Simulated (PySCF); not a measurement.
# C7H9Cl: a tour of settings, part 2 of 2

PySCF 2.14.0. Atoms count from 0. Earlier steps stand in the parts before.

### 6 J couplings: PBE0/6-31G*

The job: settings as JSON, then the geometry in Å.

```
{"job": {"kind": "j", "xc": "PBE0", "basis": "6-31G*", "scf": {"damp": 0.9, "max_cycle": 71}}, "charge": 0, "multiplicity": 1}
C      2.597912    -0.770868    -1.013370
C      1.645483    -0.507119    -0.134637
C      0.601420     0.509542    -0.331456
C      0.074947     1.283891     0.868472
C     -0.764158     0.262465     0.214965
C     -1.590489    -0.897330     0.625338
C     -2.132319     0.151303    -0.318428
Cl    -3.374752     1.254186     0.270283
H      2.667321    -0.238018    -1.947399
H      3.346272    -1.523418    -0.835501
H      1.589665    -1.052356     0.798323
H      0.665653     1.046162    -1.270935
H      0.494284     1.056286     1.837796
H     -0.177318     2.324934     0.732187
H     -1.372239    -1.874751     0.218178
H     -1.978326    -0.914575     1.633690
H     -2.300353    -0.098304    -1.357414
```

Method: PBE0/6-31G* indirect spin-spin coupling, non-relativistic, gas phase.

The log of the run:

```text
damping 0.90 in the first 6 cycles
final grid: 138552 points
cycle   1  E = -731.7240236970  dE =  1.332e+00  |g| = 3.853e-01  |ddm| = 3.911e+00
cycle   2  E = -731.7387799631  dE = -1.476e-02  |g| = 3.109e-01  |ddm| = 8.492e-02
cycle   3  E = -731.7482889055  dE = -9.509e-03  |g| = 2.524e-01  |ddm| = 6.843e-02
cycle   4  E = -731.7544910732  dE = -6.202e-03  |g| = 2.062e-01  |ddm| = 5.547e-02
cycle   5  E = -731.7585859508  dE = -4.095e-03  |g| = 1.696e-01  |ddm| = 4.522e-02
cycle   6  E = -731.7622142458  dE = -3.628e-03  |g| = 1.429e-01  |ddm| = 3.678e-01
cycle   7  E = -731.7619491405  dE =  2.651e-04  |g| = 1.485e-01  |ddm| = 3.140e-01
cycle   8  E = -731.7676654665  dE = -5.716e-03  |g| = 1.904e-02  |ddm| = 1.623e-01
cycle   9  E = -731.7677563462  dE = -9.088e-05  |g| = 2.141e-03  |ddm| = 2.218e-02
cycle  10  E = -731.7677574142  dE = -1.068e-06  |g| = 8.442e-04  |ddm| = 3.921e-03
cycle  11  E = -731.7677575879  dE = -1.737e-07  |g| = 3.031e-04  |ddm| = 1.216e-03
cycle  12  E = -731.7677576096  dE = -2.168e-08  |g| = 8.190e-05  |ddm| = 3.709e-04
cycle  13  E = -731.7677576113  dE = -1.676e-09  |g| = 2.781e-05  |ddm| = 1.119e-04
cycle  14  E = -731.7677576115  dE = -1.942e-10  |g| = 4.837e-06  |ddm| = 3.299e-05
converged SCF energy = -731.7677576115

Indirect spin-spin couplings (Hz)
  i      j    bonds     total        FC       PSO       DSO        SD
  0 C    1 C    1     89.515    97.512    -8.146     0.149         -
  0 C    2 C    2      0.111     0.304    -0.173    -0.020         -
  0 C    3 C    3      4.960     5.011     0.015    -0.066         -
  0 C    4 C    3      5.580     5.610     0.016    -0.047         -
  0 C    6 C    4      0.831     0.812     0.054    -0.035         -
  0 C    8 H    1    161.528   160.615     0.230     0.684         -
  0 C    9 H    1    163.644   162.757     0.242     0.645         -
  0 C   10 H    2     -4.255    -2.597    -1.145    -0.514         -
  0 C   11 H    3      3.948     4.226    -0.299     0.021         -
  0 C   12 H    4     -0.532    -0.455     0.139    -0.216         -
  0 C   13 H    4      0.267     0.383     0.162    -0.277         -
  0 C   14 H    5      0.361     0.337     0.056    -0.032         -
  1 C    2 C    1     70.553    71.950    -1.664     0.267         -
  1 C    3 C    2     -3.451    -3.262    -0.198     0.010         -
  1 C    4 C    2     -4.490    -4.364    -0.173     0.048         -
  1 C    5 C    3      2.026     2.059    -0.056     0.024         -
  1 C    6 C    3      1.091     1.081     0.039    -0.029         -
  1 C    8 H    2     -5.679    -3.836    -1.357    -0.486         -
  1 C    9 H    2     -5.360    -3.590    -1.258    -0.511         -
  1 C   10 H    1    157.555   156.622    -0.069     1.002         -
  1 C   11 H    2      0.028     0.417    -0.248    -0.140         -
  1 C   12 H    3      4.702     4.693    -0.137     0.146         -
  1 C   13 H    3      2.564     2.718     0.193    -0.348         -
  1 C   15 H    4     -0.489    -0.435     0.062    -0.115         -
  1 C   16 H    4     -0.326    -0.325     0.077    -0.078         -
  2 C    3 C    1     23.396    23.494    -0.332     0.234         -
  2 C    4 C    1     32.323    32.877    -0.866     0.312         -
  2 C    5 C    2     -1.344    -1.308    -0.011    -0.025         -
  2 C    6 C    2     -0.551    -0.440    -0.110    -0.001         -
  2 C    8 H    3      7.826     7.916    -0.196     0.107         -
  2 C    9 H    3     12.644    12.872     0.189    -0.417         -
  2 C   10 H    2      1.979     2.185    -0.104    -0.102         -
  2 C   11 H    1    167.715   166.162     0.347     1.205         -
  2 C   12 H    2     -2.345    -2.398     0.233    -0.181         -
  2 C   13 H    2     -2.281    -2.325     0.221    -0.177         -
  2 C   14 H    3      3.906     3.907     0.035    -0.036         -
  2 C   15 H    3      2.217     2.357     0.190    -0.329         -
  2 C   16 H    3      2.644     2.616     0.011     0.017         -
  3 C    4 C    1     31.696    32.475    -1.066     0.287         -
  3 C    5 C    2     -1.374    -1.256    -0.080    -0.037         -
  3 C    6 C    2     -2.241    -2.071    -0.149    -0.020         -
  3 C    8 H    4     -1.826    -1.733     0.107    -0.200         -
  3 C    9 H    4     -1.730    -1.617     0.160    -0.273         -
  3 C   10 H    3      2.455     2.367     0.009     0.079         -
  3 C   11 H    2     -1.984    -2.028     0.244    -0.200         -
  3 C   12 H    1    171.879   170.441     0.461     0.977         -
  3 C   13 H    1    172.751   171.349     0.434     0.968         -
  3 C   14 H    3      2.349     2.511     0.209    -0.371         -
  3 C   15 H    3      4.223     4.227     0.036    -0.040         -
  3 C   16 H    3      0.737     0.886     0.209    -0.358         -
  4 C    5 C    1     31.638    32.153    -0.801     0.286         -
  4 C    6 C    1     33.946    34.898    -1.280     0.328         -
  4 C    8 H    4     -2.105    -2.042     0.069    -0.133         -
  4 C    9 H    4     -2.025    -1.934     0.131    -0.221         -
  4 C   10 H    3      2.382     2.246    -0.078     0.213         -
  4 C   11 H    2     -3.321    -3.343     0.050    -0.028         -
  4 C   12 H    2     -4.051    -4.020     0.052    -0.083         -
  4 C   13 H    2     -4.598    -4.593     0.082    -0.087         -
  4 C   14 H    2     -4.437    -4.463     0.131    -0.105         -
  4 C   15 H    2     -4.477    -4.507     0.099    -0.070         -
  4 C   16 H    2     -2.218    -2.193     0.052    -0.076         -
  5 C    6 C    1     22.263    22.586    -0.574     0.251         -
  5 C   11 H    3      1.350     1.475     0.224    -0.349         -
  5 C   12 H    3      3.898     3.897     0.042    -0.041         -
  5 C   13 H    3      1.992     2.145     0.212    -0.365         -
  5 C   14 H    1    168.873   167.418     0.484     0.971         -
  5 C   15 H    1    174.369   172.950     0.416     1.003         -
  5 C   16 H    2     -1.375    -1.395     0.241    -0.222         -
  6 C    8 H    5     -0.351    -0.368     0.089    -0.071         -
  6 C    9 H    5     -0.336    -0.307     0.145    -0.174         -
  6 C   11 H    3      3.582     3.535    -0.010     0.058         -
  6 C   12 H    3      1.895     2.055     0.160    -0.320         -
  6 C   13 H    3      5.706     5.685     0.029    -0.008         -
  6 C   14 H    2     -2.363    -2.530     0.306    -0.139         -
  6 C   15 H    2     -4.348    -4.396     0.177    -0.128         -
  6 C   16 H    1    196.593   195.671    -0.328     1.251         -
  8 H    9 H    2     -4.070    -2.726     2.089    -3.433         -
  8 H   10 H    3     15.507    17.326     1.380    -3.199         -
  8 H   12 H    5     -0.241     0.175     0.562    -0.979         -
  8 H   13 H    5     -0.470    -0.212     0.383    -0.641         -
  8 H   14 H    6     -0.205    -0.042     0.200    -0.363         -
  8 H   15 H    6     -0.404    -0.051     0.584    -0.936         -
  9 H   10 H    3     10.589    11.288    -0.121    -0.578         -
  9 H   11 H    4     -1.113    -0.342     0.818    -1.590         -
  9 H   13 H    5     -0.606    -0.145     0.691    -1.152         -
  9 H   15 H    6     -0.310    -0.044     0.410    -0.677         -
  9 H   16 H    6     -0.257    -0.056     0.343    -0.544         -
 10 H   11 H    3      8.110     9.258     1.595    -2.743         -
 10 H   12 H    4      0.179    -0.356    -0.935     1.469         -
 10 H   13 H    4     -0.728    -0.202     0.973    -1.499         -
 10 H   14 H    5      0.416     0.065    -0.623     0.974         -
 10 H   15 H    5      0.208     0.119    -0.135     0.223         -
 10 H   16 H    5     -0.183     0.041     0.531    -0.755         -
 11 H   12 H    3      3.371     4.306     1.568    -2.503         -
 11 H   13 H    3      7.812     7.860    -0.100     0.052         -
 11 H   14 H    4     -1.064    -0.690     0.593    -0.968         -
 11 H   15 H    4      0.172     0.776     1.162    -1.767         -
 12 H   13 H    2     -9.710    -8.655     1.538    -2.593         -
 12 H   14 H    4     -1.100    -0.716     0.582    -0.967         -
 12 H   15 H    4     -0.250    -0.383    -0.313     0.446         -
 12 H   16 H    4      0.549     1.186     1.166    -1.804         -
 13 H   14 H    4      0.402     1.053     1.174    -1.826         -
 13 H   15 H    4     -0.974    -0.602     0.566    -0.937         -
 13 H   16 H    4     -0.809    -0.420     0.591    -0.980         -
 14 H   15 H    2    -10.465    -9.450     1.558    -2.573         -
 14 H   16 H    3      6.444     6.453     0.015    -0.025         -
 15 H   16 H    3      1.765     2.682     1.548    -2.464         -
```

It took 26 s on 1 thread of Arm Neoverse V1, shared host; peak memory 0.77 GiB.

Despite heavy damping, the SCF converged in 14 cycles.

The basis is not made for couplings: without tight functions at the nuclei these values are rough.

Couplings of 1 Hz or more over one to four bonds, nine at most for each number (isotopes 13C, 1H):

```tsv
pair	bonds	J (Hz)	Fermi contact (Hz)	dihedral (°)
C6–H16	1	196.6	195.7	–
C5–H15	1	174.4	172.9	–
C3–H13	1	172.8	171.3	–
C3–H12	1	171.9	170.4	–
C5–H14	1	168.9	167.4	–
C2–H11	1	167.7	166.2	–
C0–H9	1	163.6	162.8	–
C0–H8	1	161.5	160.6	–
C1–H10	1	157.6	156.6	–
H14–H15	2	-10.5	-9.4	–
H12–H13	2	-9.7	-8.7	–
C1–H8	2	-5.7	-3.8	–
C1–H9	2	-5.4	-3.6	–
C4–H13	2	-4.6	-4.6	–
C1–C4	2	-4.5	-4.4	–
C4–H15	2	-4.5	-4.5	–
C4–H14	2	-4.4	-4.5	–
C6–H15	2	-4.3	-4.4	–
H8–H10	3	15.5	17.3	180
C2–H9	3	12.6	12.9	-180
H9–H10	3	10.6	11.3	0
H10–H11	3	8.1	9.3	-180
C2–H8	3	7.8	7.9	0
H11–H13	3	7.8	7.9	-2
H14–H16	3	6.4	6.5	1
C6–H13	3	5.7	5.7	-22
C0–C4	3	5.6	5.6	146
C4–H8	4	-2.1	-2.0	–
C4–H9	4	-2.0	-1.9	–
C3–H8	4	-1.8	-1.7	–
C3–H9	4	-1.7	-1.6	–
H9–H11	4	-1.1	-0.3	–
H12–H14	4	-1.1	-0.7	–
H11–H14	4	-1.1	-0.7	–
```

The spin-dipole term was not solved, so all couplings lack that part.

The response was solved for the nuclei of C, H alone, so couplings that need other nuclei can be missing.

Quadrupole couplings from the field gradients of the same density:

```tsv
atom	isotope	eQq/h (MHz)	η
Cl7	35Cl	-69.5	0.01
```

Shifts (PW91/pcSseg-1, unscaled) and these couplings together give the proton spectrum at 400 MHz below. Couplings to quadrupolar nuclei are left out.

1H NMR δ 5.54 (m, 1H), 5.42 (m, 1H), 5.23 (m, 1H), 3.39 (dd, J = 6.4, 1.8 Hz, 1H), 1.95 (m, 1H), 1.58 (ddd, J = 9.7, 7.8, 1.0 Hz, 1H), 1.39 (ddt, J = 10.5, 6.4, 1.1 Hz, 1H), 0.94 (ddd, J = 10.5, 1.8, 1.0 Hz, 1H), 0.85 (ddd, J = 9.7, 3.4, 1.1 Hz, 1H).

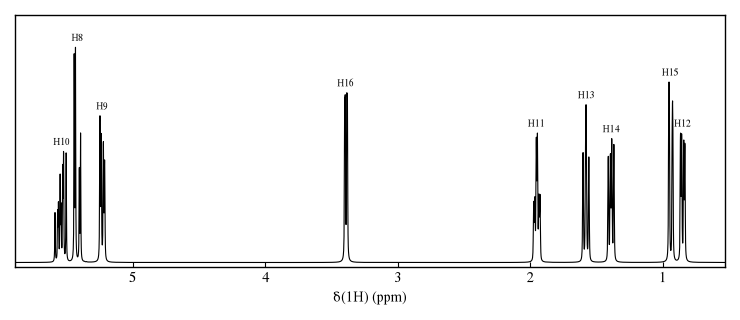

Simulated proton spectrum at 400 MHz, by exact diagonalisation of each spin system; lines 1.2 Hz wide, exchangeable protons uncoupled.

### 7 Run by run: electronic excitations

Excitations and ground-state properties, with basis size and wall time:

```tsv
run	lowest singlet (eV)	brightest (eV)	f	gap (eV)	α (Å³)	μ (D)	functions	time
OPBE/IGLO-II	5.56	5.56	0.123	5.05	13.25	1.38	243	60 s
PBE0/cc-pVDZ in chloroform	6.42	6.42	0.420	7.20	15.02	1.92	161	27 s
PBE0/pcSseg-0	6.89	7.75	0.476	7.43	10.95	2.01	94	11 s
```

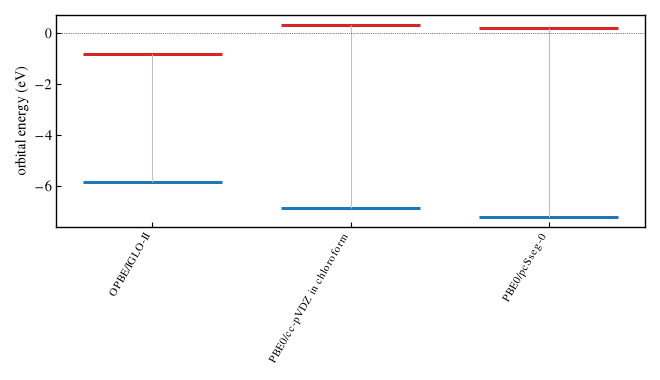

HOMO (blue) and LUMO (red) run by run.

### 8 Summary of results

What follows sums up all 2 parts.

| quantity | value |
| --- | --- |
| lowest singlet (OPBE/IGLO-II) | 5.56 eV (223 nm), f = 0.123 |
| lowest triplet | 4.29 eV |
| potential on the surface of density 0.002 e/bohr³, 1st and 99th percentile | -0.72 V and 0.99 V |
| 13C shifts against TMS (PW91/pcSseg-1) | 147.6, 118.1, 45.8, 34.4, 29.3, 19.6, 19.4 ppm |
| 1H shifts against TMS (PW91/pcSseg-1) | 5.54, 5.42, 5.23, 3.39, 1.95, 1.58, 1.39, 0.94, 0.85 ppm |
| shieldings of Cl (PW91/pcSseg-1) | Cl7 792.9 ppm |
| largest coupling of the table (PBE0/6-31G*) | 1J(C,H) C6–H16, 196.6 Hz |
| range of the lowest singlet | 5.56 to 6.89 eV |

**Reading.** Single values in the summary come from the first sound run of each kind (OPBE/IGLO-II; PW91/pcSseg-1; PBE0/6-31G*), which need not be the best level. By nearest atom (OPBE/IGLO-II), the HOMO sits on C0 24 %; C1 14 % and the LUMO on C0, C1 about 25 % each; H8, H9, H10 about 7 % each. The most deshielded carbon is C1 (alkene CH), at 147.6 ppm: as expected for a trigonal carbon in a double bond. The most deshielded hydrogen is H10 (hydrogen on an alkene CH), at 5.54 ppm: olefinic region. At PW91/pcSseg-1: The widest tensor belongs to Cl7: span 504 ppm, with a paramagnetic part of -353 ppm. Of the pairs tabulated at PBE0/6-31G*, C6–H16 couples most strongly (196.6 Hz; Fermi contact 195.7 Hz). Couplings across rotatable bonds belong to this one conformer; where others are populated, the observed values are averages. The lowest singlet runs from 5.56 eV (OPBE/IGLO-II) to 6.89 eV (PBE0/pcSseg-0), while the orbital gap spans 5.05 to 7.43 eV. Some runs use the Tamm-Dancoff approximation and others full TDDFT, which shifts states apart from functional and basis. The lowest state need not be the same one in every run. The runs solved for a few states only, so the brightest column depends on that window. Couplings from bases without tight functions are rough.
